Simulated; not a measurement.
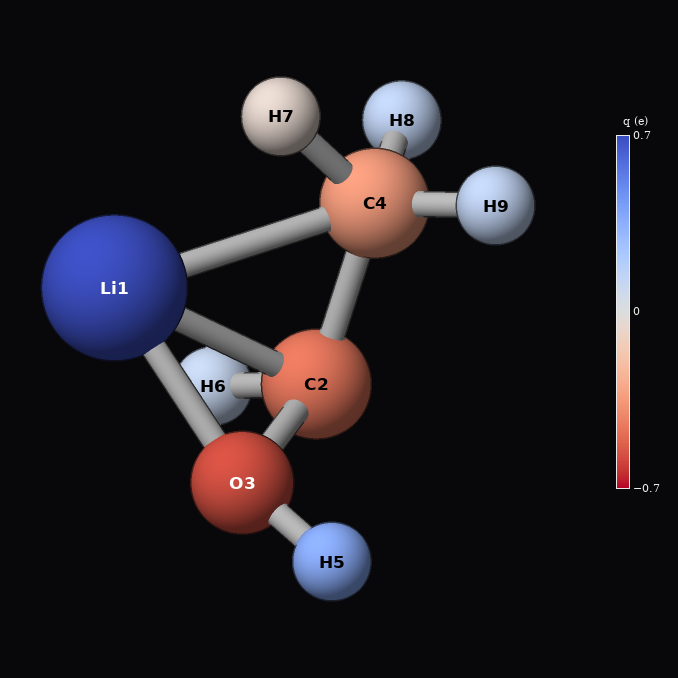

Atoms are coloured by their Mulliken charges. Computed geometry: PBE0-D4/def2-TZVP optimisation. No frequency run is at hand to confirm it as a minimum. Properties computed with RKS PBE0-D4/def2-TZVP.

Q: Which atom carries the highest charge (most positive or least negative)?

A: Li1 (0.69 e).

Q: And the lowest?

A: O3 (−0.56 e).

List the Mulliken charges.

| atom | value (e) |
| --- | --- |
| Li1 | 0.69 |
| C2 | −0.45 |
| O3 | −0.56 |
| C4 | −0.33 |
| H5 | 0.35 |
| H6 | 0.11 |
| H7 | −0.05 |
| H8 | 0.13 |
| H9 | 0.13 |

Mulliken values depend strongly on the basis set and can even reverse the polarity of a bond.

Cost: the PBE0-D4/def2-TZVP run behind this (9 atoms in its input) needed 30 s of wall time on 2 threads of Arm Neoverse V2. The host was shared, and the program was a development build.
